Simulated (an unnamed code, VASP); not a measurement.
**InP (InP(110)): VASP beside the unnamed code**

Aim: how closely do two programs agree when they are given the same cell, functional and k mesh? The structure shown is the end of the VASP relaxation below.

Calculated with the unnamed code; plane waves, with VASP 6.6.1 beside it; single point at PBE and band structure at PBE.

## 1. The starting structure

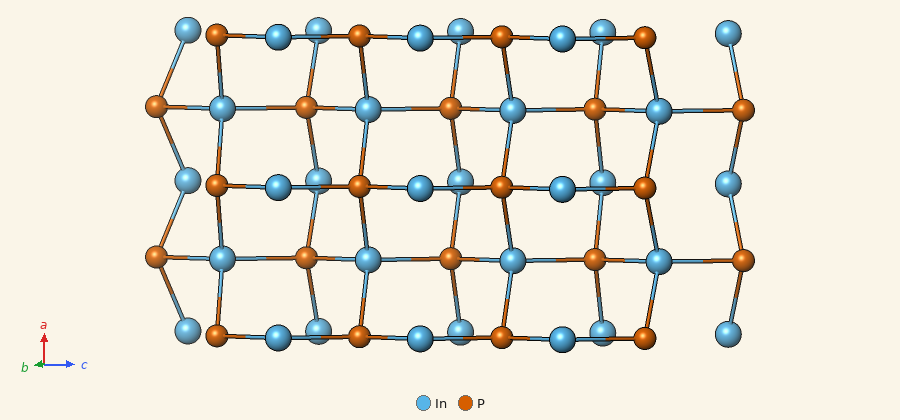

Start, viewed from the side, with the c axis across the page; indium blue, phosphorus orange. 2×1×1 cells are drawn. Some periodic images of atoms are drawn too.

The cell holds 18 atoms: 9 In and 9 P. Its edges and angles: a = 4.327 Å, b = 6.119 Å, c = 32.756 Å, α = 90.0°, β = 90.0°, γ = 90.0°. It derives from InP. As first built, before any earlier steps moved the atoms: 9 layers, strained by +2 % in the plane. Vacuum lies along c.

## 2. VASP: relaxation, PBE

This run makes the geometry at which the two programs are then compared.

Lines of VASP's logs that name or quote its potential files are left out.

INCAR reads:

```
SYSTEM = InP
PREC = Normal
ENCUT = 320
EDIFF = 1E-05
NELM = 120
ISMEAR = 0
SIGMA = 0.03
LREAL = Auto
ALGO = Fast
GGA = PE
NBANDS = 54
LORBIT = 11
LWAVE = .FALSE.
LCHARG = .FALSE.
KPAR = 2
NCORE = 2
IBRION = 2
NSW = 60
ISIF = 2
EDIFFG = -0.03
POTIM = 0.4
MAXMIX = 40
IDIPOL = 3
LDIPOL = .TRUE.
DIPOL = 0.5 0.5 0.5
```

POSCAR reads:

```
InP
1.0
    4.3266191128      0.0000000000      0.0000000000
    0.0000000000      6.1187634285      0.0000000000
    0.0000000000      0.0000000000     32.7561575404
In P
9 9
Direct
    0.0000000000      0.0000000000      0.2442288900
    0.5000000000      0.5000000000      0.3081716700
    0.0000000000      0.0000000000      0.3721144500
    0.5000000000      0.5000000000      0.4360572200
    0.0000000000      0.0000000000      0.5000000000
    0.5000000000      0.5000000000      0.5639427800
    0.0000000000      0.0000000000      0.6278855500
    0.5000000000      0.5000000000      0.6918283300
    0.0000000000      0.0000000000      0.7557711100
    0.0000000000      0.7500000000      0.3081716700
    0.5000000000      0.2500000000      0.2442288900
    0.0000000000      0.7500000000      0.4360572200
    0.5000000000      0.2500000000      0.3721144500
    0.0000000000      0.7500000000      0.5639427800
    0.5000000000      0.2500000000      0.5000000000
    0.0000000000      0.7500000000      0.6918283300
    0.5000000000      0.2500000000      0.6278855500
    0.5000000000      0.2500000000      0.7557711100
```

KPOINTS reads:

```
Automatic mesh
0
Gamma
6 4 1
0 0 0
```

Potentials, in the order of the species: In and P (PBE family, release 64).

Launch:

```bash
$ mpirun -np 4 vasp_std
```

Numbers of over 12 decimals in the logs are rounded to 6 here.

Log:

```text
[banner, memory and clock lines left out]
running    4 mpi-ranks, on    1 nodes
 distrk:  each k-point on    2 cores,    2 groups
 distr:  one band on    2 cores,    1 groups

 POSCAR found type information on POSCAR InP
 POSCAR found :  2 types and      18 ions
 LDA part: xc-table for (Slater+PW92), standard interpolation
 POSCAR, INCAR and KPOINTS ok, starting setup
 FFT: planning ... GRIDC
 FFT: planning ... GRID_SOFT
 FFT: planning ... GRID
 WAVECAR not read
 entering main loop
       N       E                     dE             d eps       ncg     rms          rms(c)
DAV:   1     0.293933975200E+03    0.29393E+03   -0.17544E+04  1296   0.667E+02
DAV:   2    -0.354768648233E+02   -0.32941E+03   -0.31698E+03  1706   0.144E+02
DAV:   3    -0.744793490853E+02   -0.39002E+02   -0.38528E+02  1576   0.510E+01
DAV:   4    -0.762437189974E+02   -0.17644E+01   -0.17573E+01  1744   0.125E+01
DAV:   5    -0.763070718210E+02   -0.63353E-01   -0.63315E-01  1696   0.224E+00    0.153E+01
RMM:   6    -0.721951051554E+02    0.41120E+01   -0.63942E+00  1296   0.514E+00    0.860E+00
RMM:   7    -0.719464794077E+02    0.24863E+00   -0.61010E+00  1296   0.480E+00    0.298E+00
RMM:   8    -0.718151202570E+02    0.13136E+00   -0.10201E+00  1296   0.259E+00    0.815E-01
RMM:   9    -0.717960487143E+02    0.19072E-01   -0.79809E-02  1344   0.967E-01    0.436E-01
RMM:  10    -0.718002979127E+02   -0.42492E-02   -0.34475E-02  1519   0.468E-01    0.343E-01
RMM:  11    -0.718029569257E+02   -0.26590E-02   -0.17653E-02  1296   0.321E-01    0.247E-01
RMM:  12    -0.718016206676E+02    0.13363E-02   -0.19900E-03  1301   0.147E-01    0.992E-02
RMM:  13    -0.718017418773E+02   -0.12121E-03   -0.92262E-04  1320   0.822E-02    0.458E-02
RMM:  14    -0.718021330429E+02   -0.39117E-03   -0.46873E-04  1316   0.572E-02    0.535E-02
RMM:  15    -0.718022134676E+02   -0.80425E-04   -0.28176E-04  1410   0.360E-02    0.302E-02
RMM:  16    -0.718022549596E+02   -0.41492E-04   -0.32787E-05   999   0.156E-02    0.263E-02
RMM:  17    -0.718023965116E+02   -0.14155E-03   -0.69987E-05  1191   0.195E-02    0.120E-02
RMM:  18    -0.718024056117E+02   -0.91001E-05   -0.21006E-05   915   0.104E-02
   1 F= -.71802406E+02 E0= -.71802405E+02  d E =-.718024E+02
[... from here on, the cycles between the ionic steps are left out ...]
   2 F= -.72171430E+02 E0= -.72171430E+02  d E =-.369024E+00
  11 F= -.73091342E+02 E0= -.73091342E+02  d E =-.120867E-01
  12 F= -.73095390E+02 E0= -.73095390E+02  d E =-.404779E-02
  13 F= -.73095686E+02 E0= -.73095686E+02  d E =-.434369E-02
  14 F= -.73095706E+02 E0= -.73095706E+02  d E =-.436418E-02
  15 F= -.73097760E+02 E0= -.73097760E+02  d E =-.205354E-02
  16 F= -.73098436E+02 E0= -.73098436E+02  d E =-.272986E-02
  17 F= -.73098486E+02 E0= -.73098486E+02  d E =-.277995E-02
  18 F= -.73098705E+02 E0= -.73098705E+02  d E =-.299834E-02
  19 F= -.73100677E+02 E0= -.73100677E+02  d E =-.197280E-02
  20 F= -.73101689E+02 E0= -.73101689E+02  d E =-.298496E-02
  21 F= -.73101870E+02 E0= -.73101870E+02  d E =-.316549E-02
 curvature:  -5.46 expect dE=-0.243E-02 dE for cont linesearch -0.197E-06
 trial: gam= 0.26018 g(F)=  0.444E-03 g(S)=  0.000E+00 ort =-0.982E-05 (trialstep = 0.267E+01)
 search vector abs. value=  0.620E-03
 bond charge predicted
       N       E                     dE             d eps       ncg     rms          rms(c)
DAV:   1    -0.731022947492E+02   -0.42570E-03   -0.45978E-02  1320   0.598E-01    0.112E-01
RMM:   2    -0.731026372420E+02   -0.34249E-03   -0.28041E-03  1296   0.177E-01    0.132E-01
RMM:   3    -0.731025960153E+02    0.41227E-04   -0.53263E-04  1305   0.798E-02    0.661E-02
RMM:   4    -0.731026065896E+02   -0.10574E-04   -0.24887E-04  1398   0.490E-02    0.302E-02
RMM:   5    -0.731026119532E+02   -0.53635E-05   -0.97493E-05  1279   0.290E-02
  22 F= -.73102612E+02 E0= -.73102612E+02  d E =-.741942E-03
 trial-energy change:   -0.000742  1 .order   -0.000675   -0.001177   -0.000173
 step:   2.9843(harm=  3.1262)  dis= 0.00414  next Energy=   -73.102622 (dE=-0.752E-03)
 reached required accuracy - stopping structural energy minimisation
```

Parts of OUTCAR (step 2):

```text
ion  position               nearest neighbor table
   1  0.000  0.000  0.244-  10 2.59  11 2.65  11 2.65
   2  0.500  0.500  0.308-  11 2.59  13 2.59  10 2.65  10 2.65
   3  0.000  0.000  0.372-  12 2.59  10 2.59  13 2.65  13 2.65
   4  0.500  0.500  0.436-  13 2.59  15 2.59  12 2.65  12 2.65
   5  0.000  0.000  0.500-  12 2.59  14 2.59  15 2.65  15 2.65
   6  0.500  0.500  0.564-  17 2.59  15 2.59  14 2.65  14 2.65
   7  0.000  0.000  0.628-  14 2.59  16 2.59  17 2.65  17 2.65
   8  0.500  0.500  0.692-  17 2.59  18 2.59  16 2.65  16 2.65
   9  0.000  0.000  0.756-  16 2.59  18 2.65  18 2.65
  10  0.000  0.750  0.308-   1 2.59   3 2.59   2 2.65   2 2.65
  11  0.500  0.250  0.244-   2 2.59   1 2.65   1 2.65
  12  0.000  0.750  0.436-   3 2.59   5 2.59   4 2.65   4 2.65
  13  0.500  0.250  0.372-   4 2.59   2 2.59   3 2.65   3 2.65
  14  0.000  0.750  0.564-   7 2.59   5 2.59   6 2.65   6 2.65
  15  0.500  0.250  0.500-   4 2.59   6 2.59   5 2.65   5 2.65
  16  0.000  0.750  0.692-   7 2.59   9 2.59   8 2.65   8 2.65
  17  0.500  0.250  0.628-   6 2.59   8 2.59   7 2.65   7 2.65
  18  0.500  0.250  0.756-   8 2.59   9 2.65   9 2.65

  LATTYP: Found a simple orthorhombic cell.
 ALAT       =     4.3266191128
 B/A-ratio  =     1.4142135624
 C/A-ratio  =     7.5708438128

 Subroutine GETGRP returns: Found  4 space group operations
 (whereof  4 operations were pure point group operations)

The static configuration has the point symmetry C_2v.

 Found     12 irreducible k-points:

   k-points           NKPTS =     12   k-points in BZ     NKDIM =     12   number of bands    NBANDS=     54

   dimension x,y,z NGX =    20 NGY =   28 NGZ =  144
   dimension x,y,z NGXF=    40 NGYF=   56 NGZF=  288

   ENCUT  =  320.0 eV  23.52 Ry    4.85 a.u.   6.31  8.92 47.78*2*pi/ulx,y,z

   NELECT =      72.0000    total number of electrons

 k-points in reciprocal lattice and weights: Automatic mesh
   0.00000000  0.00000000  0.00000000       0.042
   0.16666667  0.00000000  0.00000000       0.083
   0.33333333  0.00000000  0.00000000       0.083
   0.50000000  0.00000000  0.00000000       0.042
   0.00000000  0.25000000  0.00000000       0.083
   0.16666667  0.25000000  0.00000000       0.167
   0.33333333  0.25000000  0.00000000       0.167
   0.50000000  0.25000000  0.00000000       0.083
   0.00000000  0.50000000  0.00000000       0.042
   0.16666667  0.50000000  0.00000000       0.083
   0.33333333  0.50000000  0.00000000       0.083
   0.50000000  0.50000000  0.00000000       0.042

 dipolmoment           0.000000      0.000000      0.000000 electrons x Angstroem

 average (electrostatic) potential at core
       1 -42.7266       2 -42.4895       3 -42.5536       4 -42.5392       5 -42.5466
       6 -42.5392       7 -42.5536       8 -42.4895       9 -42.7266      10 -88.3521
      11 -88.0534      12 -88.3310      13 -88.2910      14 -88.3310      15 -88.3150
      16 -88.3521      17 -88.2910      18 -88.0534

 E-fermi :  -0.4249

 k-point     1 :       0.0000    0.0000    0.0000
  band No.  band energies     occupation
    ...
     32      -0.7957      2.00000
     33      -0.6640      2.00000
     34      -0.6389      2.00000
     35      -0.5829      2.00000
     36      -0.5744      2.00000
     37       0.1753      0.00000
     38       0.7937      0.00000
     39       1.2465      0.00000
     40       1.3817      0.00000
     41       1.4456      0.00000
    ...

 k-point     2 :       0.1667    0.0000    0.0000
  band No.  band energies     occupation
    ...
     32      -1.3905      2.00000
     33      -1.1697      2.00000
     34      -1.0911      2.00000
     35      -0.8769      2.00000
     36      -0.6446      2.00000
     37       1.1984      0.00000
     38       1.5649      0.00000
     39       1.8028      0.00000
     40       1.9881      0.00000
     41       1.9913      0.00000
    ...

 k-point     3 :       0.3333    0.0000    0.0000
  band No.  band energies     occupation
    ...
     32      -1.7911      2.00000
     33      -1.6932      2.00000
     34      -1.3938      2.00000
     35      -1.1038      2.00000
     36      -0.8531      2.00000
     37       1.2405      0.00000
     38       1.3159      0.00000
     39       1.8303      0.00000
     40       1.9300      0.00000
     41       2.0286      0.00000
    ...

  Total       -9.6116701     -5.9319600     -0.5184497      0.0000000      0.0000000      0.0000000
  in kB      -17.7584134    -10.9598225     -0.9578818      0.0000000      0.0000000      0.0000000
  external PRESSURE =      -9.8920392 kB  Pullay stress =       0.0000000 kB

  energy-cutoff  :      320.00
  volume of cell :      867.17
      direct lattice vectors                 reciprocal lattice vectors
     4.326619113  0.000000000  0.000000000     0.231127348  0.000000000  0.000000000
     0.000000000  6.118763429  0.000000000     0.000000000  0.163431715  0.000000000
     0.000000000  0.000000000 32.756157540     0.000000000  0.000000000  0.030528611

 POSITION                                       TOTAL-FORCE (eV/Angst)
 -----------------------------------------------------------------------------------
      4.32662      0.35211      8.46436         0.000000      0.009463     -0.003162
      2.16331      2.99019      9.98416         0.000000      0.010956      0.025895
      0.00000      6.07880     12.21641        -0.000000      0.000648     -0.005960
      2.16331      3.01820     14.25989        -0.000000     -0.003055      0.001487
      0.00000      6.09988     16.37808         0.000000     -0.010011     -0.000000
      2.16331      3.01820     18.49627        -0.000000     -0.003055     -0.001487
      0.00000      6.07880     20.53975        -0.000000      0.000648      0.005960
      2.16331      2.99019     22.77200         0.000000      0.010956     -0.025895
      0.00000      0.35211     24.29180         0.000000      0.009463      0.003162
      0.00000      4.48846     10.11087         0.000000     -0.016482     -0.016829
      2.16331      1.58644      7.78301        -0.000000     -0.010324      0.017351
      0.00000      4.52047     14.29402         0.000000      0.014323     -0.003544
      2.16331      1.47378     12.15231        -0.000000     -0.001318      0.015139
      0.00000      4.52047     18.46214         0.000000      0.014323      0.003544
      2.16331      1.48177     16.37808         0.000000      0.001588     -0.000000
      4.32662      4.48846     22.64528         0.000000     -0.016482      0.016829
      2.16331      1.47378     20.60385        -0.000000     -0.001318     -0.015139
      2.16331      1.58644     24.97314        -0.000000     -0.010324     -0.017351
 -----------------------------------------------------------------------------------
    total drift:                                0.000000      0.001746     -0.000001

  FREE ENERGIE OF THE ION-ELECTRON SYSTEM (eV)
  ---------------------------------------------------
  free  energy   TOTEN  =       -73.1026119532 eV

  energy  without entropy=      -73.1026119532  energy(sigma->0) =      -73.10261195

 reached required accuracy - stopping structural energy minimisation

 vacuum level on the upper side and lower side of the slab         4.721         4.721

 total charge
# of ion       s       p       d       tot
------------------------------------------
    1        1.252   1.147   0.160   2.559
    2        1.175   1.297   0.200   2.673
    3        1.176   1.300   0.197   2.673
    4        1.177   1.299   0.199   2.674
    5        1.176   1.301   0.200   2.677
    6        1.177   1.299   0.199   2.674
    7        1.176   1.300   0.197   2.673
    8        1.175   1.297   0.200   2.673
    9        1.252   1.147   0.160   2.559
   10        1.045   1.441   0.000   2.486
   11        1.084   1.367   0.000   2.452
   12        1.042   1.445   0.000   2.487
   13        1.044   1.438   0.000   2.481
   14        1.042   1.445   0.000   2.487
   15        1.042   1.444   0.000   2.486
   16        1.045   1.441   0.000   2.486
   17        1.044   1.438   0.000   2.481
   18        1.084   1.367   0.000   2.452
--------------------------------------------------
tot         20.206  24.214   1.712  46.132

[... 3 further parts left out ...]
```

CONTCAR:

```
InP
   1.00000000000000
     4.3266191128000004    0.0000000000000000    0.0000000000000000
     0.0000000000000000    6.1187634285000003    0.0000000000000000
     0.0000000000000000    0.0000000000000000   32.7561575403999967
  In              P
     9     9
Direct
     1.0000000000000000    0.0575462820925902    0.2584051181819845
     0.5000000000000000    0.4886926945780076    0.3048025823024698
     0.0000000000000000    0.9934687817878788    0.3729498813840679
     0.5000000000000000    0.4932698477001512    0.4353346630499416
     0.0000000000000000    0.9969137259574256    0.5000000000000000
     0.5000000000000000    0.4932698477001512    0.5646653369500582
     0.0000000000000000    0.9934687817878788    0.6270501186159324
     0.5000000000000000    0.4886926945780076    0.6951974176975302
     0.0000000000000000    0.0575462820925902    0.7415948818180157
     0.0000000000000000    0.7335564830730137    0.3086709295757586
     0.5000000000000000    0.2592744903908519    0.2376046130795585
     0.0000000000000000    0.7387888709520470    0.4363765769198796
     0.5000000000000000    0.2408617564123330    0.3709932061612499
     0.0000000000000000    0.7387888709520470    0.5636234230801207
     0.5000000000000000    0.2421678600688280    0.5000000000000000
     1.0000000000000000    0.7335564830730137    0.6913290704242414
     0.5000000000000000    0.2408617564123330    0.6290067938387497
     0.5000000000000000    0.2592744903908519    0.7623953869204413
```

(Part 1 of 3 ends here.)

[Lines on the potential files, build, host, timing and source positions are cut from VASP's logs without a mark.]

[Logs are printed without paths, hosts, clocks, repeated set-up lines and the standing remarks that a program may print on its own settings, such as how far it seeks lower states.]

[Hosts, paths, dates, database ids (printed as entryN), source tags and the programs' standing remarks are cut or masked in the printed files.]
